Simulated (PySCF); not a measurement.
**AlB₂FH₄: density, localisation and related maps**

Input

```
# AlB2FH4
import pyscf.grad
from pyscf import gto, dft

mol = gto.Mole()
mol.atom = '''
Al       0.491647      -0.001651       0.991527
B       -0.205311       0.813153      -0.745716
B       -0.905327       1.433306       0.595703
F        1.769273      -0.531978       1.904772
H       -0.106677       1.643898       1.584137
H        1.063239       0.607639      -0.657609
H       -2.038635       1.716747       0.878322
H       -0.632863       0.470774      -1.815587
'''
mol.max_memory = 3720
mol.basis = 'def2-tzvpd'
mol.verbose = 3
mol.charge = 0
mol.build()

myscf = dft.RKS(mol)
myscf.xc = 'pbe0'
myscf = myscf.density_fit(auxbasis='def2-universal-jkfit')
myscf.conv_tol = 1e-09
myscf.max_cycle = 100
myscf.grids.level = 3
myscf.kernel()
if not myscf.converged:
    myscf = myscf.newton().run(myscf.mo_coeff, myscf.mo_occ)

etot = myscf.e_tot
print('Final energy', etot)
grad = myscf.Gradients().kernel()
dip = myscf.dip_moment()
pop, q = myscf.mulliken_pop()
```

Command:

```sh
OMP_NUM_THREADS=2 python run.py
```

Geometry: PBE0-D3(BJ)/def2-SVP.

The calculation used Gaussian-basis quantum chemistry of an isolated molecule with PySCF, energy and nuclear gradient, functional PBE0 (PySCF).

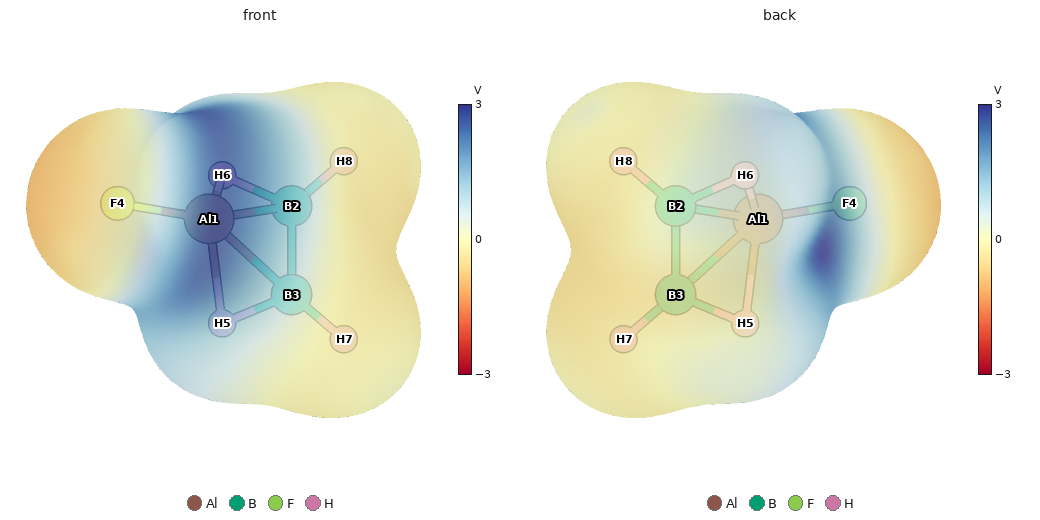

Figure 1. The electrostatic potential painted on the density surface at 0.002 e/bohr³, seen from the front and from behind; the colour scale runs from red (negative) to blue (positive).

**Where is the surface potential most negative and most positive?**

The most negative region (about −0.9 V) lies over F4, the most positive (about +2.8 V) over Al1.

**What dipole moment does the calculation give?**

Its dipole moment is 0.83 D.

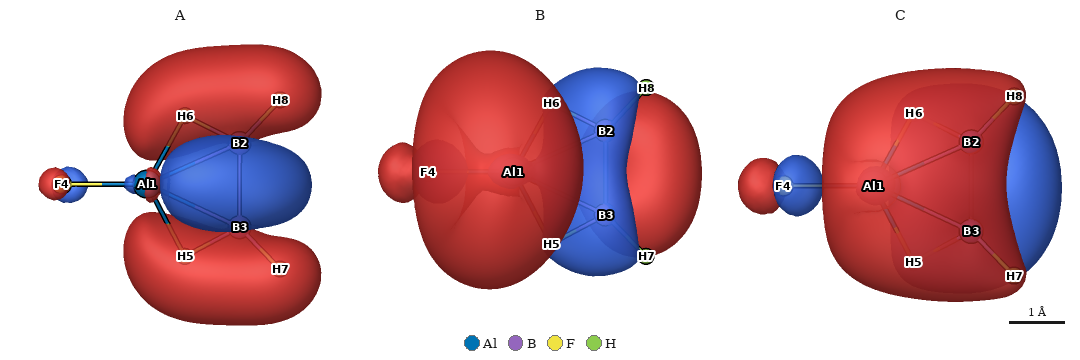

Figure 2. Three frontier orbitals at ±0.06 Å⁻³ᐟ² (red and blue are the two phases), in no order.

**Which picture is the HOMO−1, the HOMO and the LUMO?**

A is the HOMO−1 (−9.41 eV). It lies mainly on B2 (about 30 %), B3 (about 30 %), Al1 (about 10 %), H5 (about 10 %) and H6 (about 10 %). C is the HOMO (−7.27 eV). Its weight (Hirshfeld) is mainly on Al1 (about 30 %), B2 (about 30 %) and B3 (about 30 %). B is the LUMO (−1.99 eV). It lies mainly on Al1 (about 60 %), B2 (about 15 %), B3 (about 15 %) and F4 (about 10 %).

**What is the HOMO–LUMO gap?**

5.28 eV between the orbital energies.

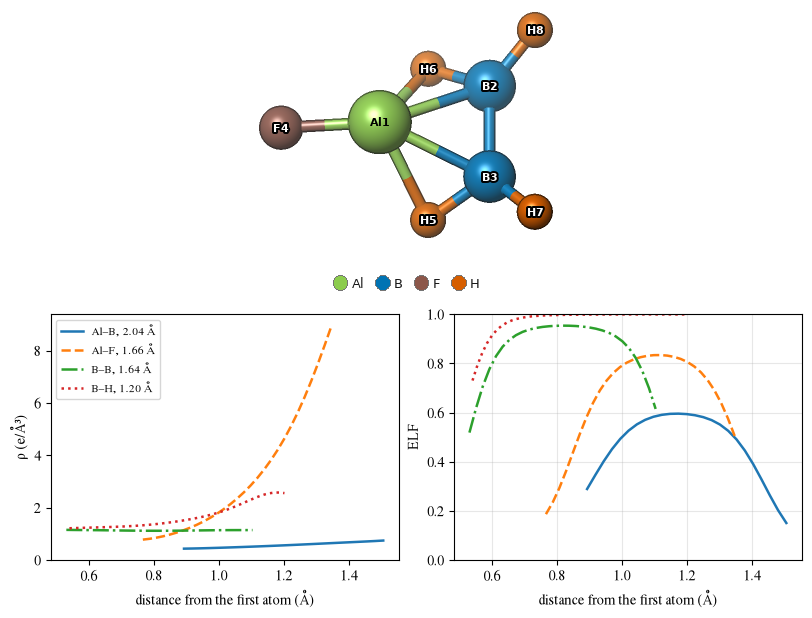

Figure 3. Total electron density and ELF along straight lines between neighbouring atoms. The curves leave out the atomic cores. The structure is drawn too.

**What can be read from the curves?**

Al–B (2.04 Å): ρ at the midpoint is about 0.48 e/Å³; the ELF peaks at about 0.60 in the valence shell of B, 0.9 Å from its nucleus, and is about 0.55 at the midpoint.
Al–F (1.66 Å): ρ at the midpoint is about 0.91 e/Å³; the ELF peaks at about 0.85 in the valence shell of F, 0.5 Å from its nucleus, and is about 0.35 at the midpoint.
B–B (1.64 Å): the density is about 1.1 e/Å³ at the midpoint; the ELF peaks at about 0.95 between the atoms (localised, covalent bonding).
B–H (1.20 Å): the density is about 1.2 e/Å³ at the midpoint; the ELF climbs to about 1 towards the hydrogen, as it does in any bond to H: a covalent bond by its length.

The PySCF run behind this (8 atoms in its input) took 32 s (wall time) on 2 threads of Intel Xeon Platinum 8259CL (Skylake/Cascade Lake). The host was shared with other jobs.
